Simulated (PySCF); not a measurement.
# Frequency calculation, with input and output: CuOCl$_{2}$

The run: frequency calculation of CuOCl$_{2}$, multiplicity 2. Method and program: UKS-based PBE0, Cu def2-TZVP, O def2-TZVP, Cl def2-TZVP; non-relativistic Hamiltonian; density fitting (PySCF 2.14.0).

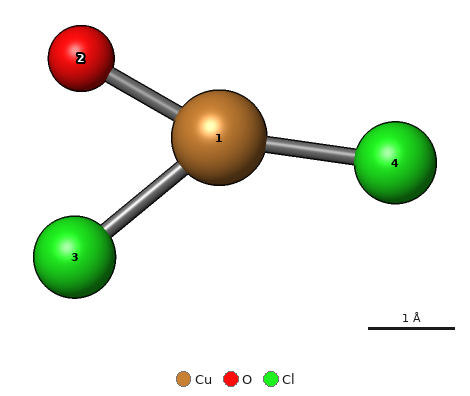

**Figure 1.** The input geometry (ball-and-stick view, seen on its broad side; atoms are numbered from 1 in the order of the input). Sticks mark near contacts.

Key numbers:

```tsv
quantity	value
outcome	converged
total energy	−2635.511494 hartree
⟨S²⟩	1.636
zero-point energy	0.003717 hartree
dipole moment	1.32 D
wavenumbers, lowest and highest	70 and 495 cm⁻¹
hardware	4 threads of Intel Xeon (Sapphire Rapids), 16 GiB of memory available, shared host
wall time	2.6 min (CPU time 9 min)
peak memory	1.6 GiB
```

Checks after the run noted: spin contamination. ⟨S²⟩ is 1.64 against 0.75 for a pure state: the solution is spin-contaminated.

Input:
```python
from pyscf import gto, scf, dft
mol = gto.M(atom='''
Cu    -0.062929     0.000000    -0.303157
O     -1.917798     0.000000    -0.365843
Cl    -0.897286     0.000000     1.713713
Cl     1.886861     0.000000    -1.004459''',
    basis={'Cu': 'def2-TZVP', 'O': 'def2-TZVP', 'Cl': 'def2-TZVP'},
    charge=0, spin=1)
mf = dft.UKS(mol, xc='PBE0')
mf.grids.atom_grid = (75, 302)
aux = {'Cu': 'def2-universal-JKFIT', 'O': 'def2-universal-JKFIT', 'Cl': 'def2-universal-JKFIT'}
mf = mf.density_fit(auxbasis=aux)
mf.conv_tol = 1e-09
mf.diis_space = 10
mf.max_cycle = 60
mf.verbose = 4
mf.kernel()
```

The script is an equivalent of the set-up of the self-consistent field. The run itself was carried out by a driver, which started from the orbitals of the step before it where there was one and computed the further properties.

Launched with:
```bash
OMP_NUM_THREADS=4 python axn.py task.json out
```

What the program printed:
```
init E= -2635.51149417794
  alpha nocc = 36  HOMO = -0.329528805464849  LUMO = -0.18400823689549
  beta  nocc = 35  HOMO = -0.331323480295554  LUMO = -0.20261324665253
  HOMO = -0.329528805465  LUMO = -0.202613246653  gap/eV = 3.45355
cycle= 1 E= -2635.51149417794  delta_E= 5.91e-12  |g|= 4.09e-06  |ddm|= 3.66e-06
  alpha nocc = 36  HOMO = -0.329528765038882  LUMO = -0.184007886558545
  beta  nocc = 35  HOMO = -0.331323464059287  LUMO = -0.20261237342475
  HOMO = -0.329528765039  LUMO = -0.202612373425  gap/eV = 3.45357
Extra cycle  E= -2635.51149417791  delta_E= 2.86e-11  |g|= 1.31e-05  |ddm|= 6.68e-06
converged SCF energy = -2635.51149417791  <S^2> = 1.6362152  2S+1 = 2.746791
```

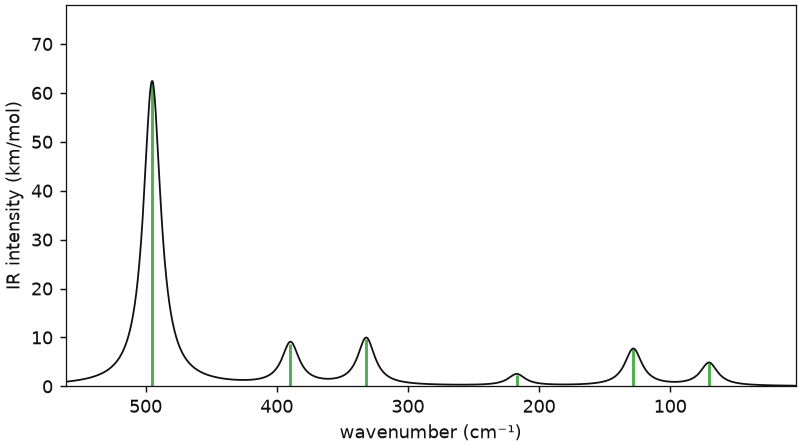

**Figure 2.** Harmonic infrared spectrum, unscaled: sticks (degenerate modes added up, dark ones marked on the axis) with a Lorentzian envelope of 16 cm⁻¹ full width, scaled to the tallest stick. 6 modes from 70 to 495 cm⁻¹, none imaginary. The strongest line is at 495 cm⁻¹ (62 km/mol). All modes, in cm⁻¹ (km/mol): 70 (4.7), 128 (7.6), 217 (2.4), 332 (9.7), 390 (8.6), 495 (62).

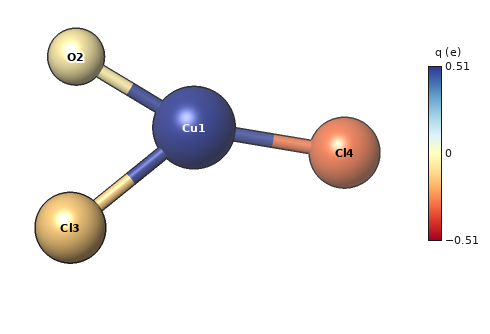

**Figure 3.** Mulliken charges, as the colour of each atom (ball-and-stick view, seen at a tilt; atoms are numbered from 1 in the order of the input; Mulliken charges depend strongly on the basis). By element: Cu +0.49, O −0.06 and Cl −0.29 to −0.14 e.
